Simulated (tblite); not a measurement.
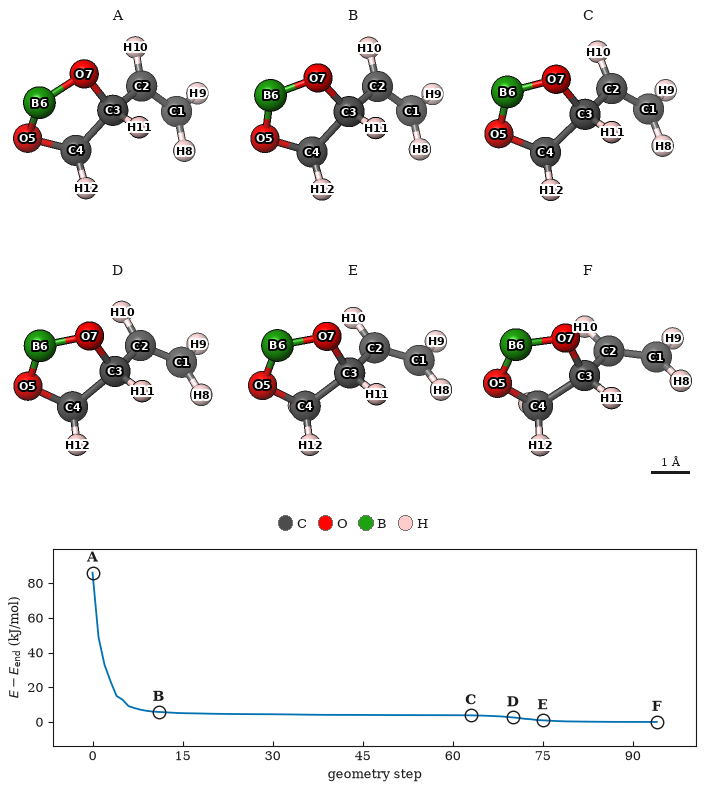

Frames of a relaxation of C₄H₆BO₂ (multiplicity 2), marked on the history of the run. Style: ball-and-stick. Shown at a tilt.

Computed with GFN2-xTB geometry optimisation, gas phase (tblite 0.8.0). 

### What happens along the run?

After 94 geometry steps the energy has fallen by 86.1 kJ/mol. An H atom moves most after the best rigid fit: 1.10 Å. Largest moves by element: H 1.10 Å, C 0.41 Å, O 0.41 Å, B 0.39 Å. Some distances before and after: B–O 1.454 → 1.347 Å, C–O 1.412 → 1.447 Å, C–O 1.396 → 1.428 Å, C–C 1.352 → 1.321 Å. Bond angles that change, for instance: C–O–B 99.6° → 108.5°, C–O–B 100.0° → 108.9°, C–C–H 120.5° → 114.7°. Among other motions, torsion angles change about C–C by about 55°. From step 0 to 11: the B atom moves most (0.31 Å), energy −80.3 kJ/mol. From step 11 to 63: an H atom moves most (0.23 Å), energy −1.97 kJ/mol. From step 63 to 70: an H atom moves most (0.33 Å), energy −1.18 kJ/mol. From step 70 to 75: an H atom moves most (0.27 Å), energy −1.69 kJ/mol. From step 75 to 94: H atoms move most (0.32 Å), energy −0.93 kJ/mol.

| step | E − E(0), kJ/mol |
| --- | --- |
| 0 | 0.00 |
| 1 | -37.21 |
| 2 | -53.15 |
| 3 | -62.60 |
| 4 | -71.07 |
| 5 | -73.23 |
| 6 | -76.94 |
| 7 | -78.06 |
| 8 | -79.00 |
| 9 | -79.64 |
| 10 | -80.06 |
| 14 | -80.86 |
| 19 | -81.26 |
| 23 | -81.46 |
| 28 | -81.59 |
| 32 | -81.69 |
| 37 | -81.91 |
| 41 | -81.98 |
| 45 | -82.01 |
| 50 | -82.09 |
| 54 | -82.12 |
| 59 | -82.16 |
| 63 | -82.25 |
| 67 | -82.69 |
| 72 | -84.25 |
| 76 | -85.28 |
| 81 | -85.82 |
| 85 | -85.97 |
| 90 | -86.04 |
| 94 | -86.05 |

The GFN2-xTB geometry optimisation behind this (13 atoms in its input) needed 0.45 s (wall time) on one thread of Arm Neoverse V1, with a peak memory of 0.17 GiB. The host was shared with other jobs.
